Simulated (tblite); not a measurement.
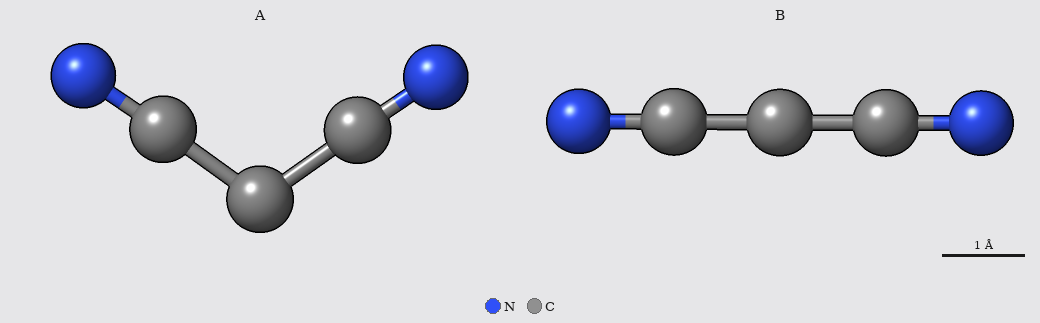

Two geometries of C3N2 (multiplicity 3), drawn at one scale. One is the start of a relaxation, the other its converged end. The picture is a ball-and-stick view, seen face on.

Theory: GFN2-xTB geometry optimisation, gas phase (tblite). 

Which one is relaxed?

Structure B is the relaxed one. The largest move after the best rigid fit is that of a C atom, 0.95 Å. By element the largest moves are C 0.95 Å, N 0.64 Å. Some distances before and after: C–C 1.480 → 1.306 Å, C–N 1.166 → 1.175 Å. Bond angles that change, for instance: C–C–C 108.8° → 179.8°, N–C–C 177.5° → 179.9°, C–C–N 177.8° → 180.0°. After 31 geometry steps the energy has fallen by 135.3 kJ/mol. The run took 0.06 s on 1 thread of Arm Neoverse V2, on a shared host.
